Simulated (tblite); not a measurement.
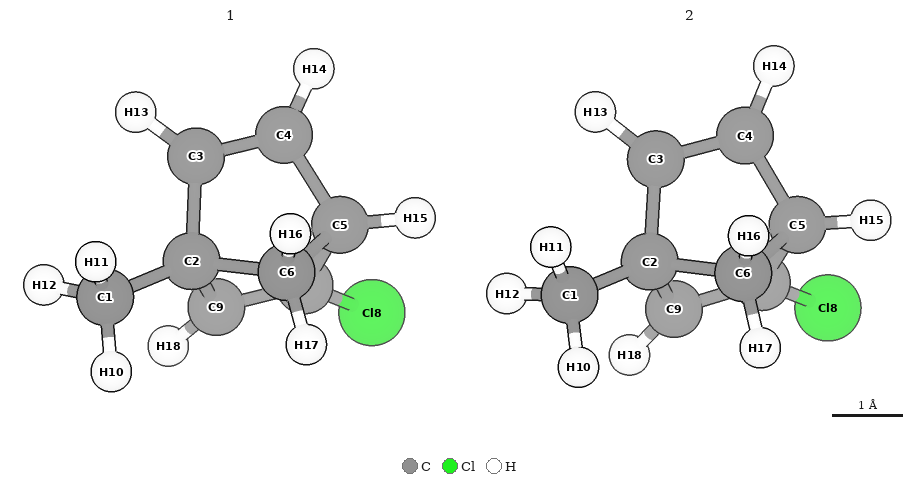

Two geometries of C₈H₉Cl, drawn at one scale. One is the start of a relaxation, the other its converged end. A ball-and-stick model, seen at a tilt.

All numbers below come from tblite, GFN2-xTB geometry optimisation, gas phase. 

Which of the two is the end point?

Answer. Structure 1 is the relaxed one. An H atom moves most after the best rigid fit: 0.25 Å. Largest moves by element: H 0.25 Å, Cl 0.11 Å, C 0.08 Å. Some distances before and after: C–C 1.437 → 1.511 Å, C–Cl 1.754 → 1.706 Å, C–C 1.486 → 1.523 Å, C–H 1.102 → 1.073 Å. Bond angles that change, for instance: H–C–H 116.1° → 110.0°, C–C–H 108.1° → 113.3°, H–C–H 103.8° → 108.6°. Over 56 geometry steps the energy falls by 0.412 eV. Cost: 0.71 s on 1 thread of Arm Neoverse N1, with other jobs on the host.
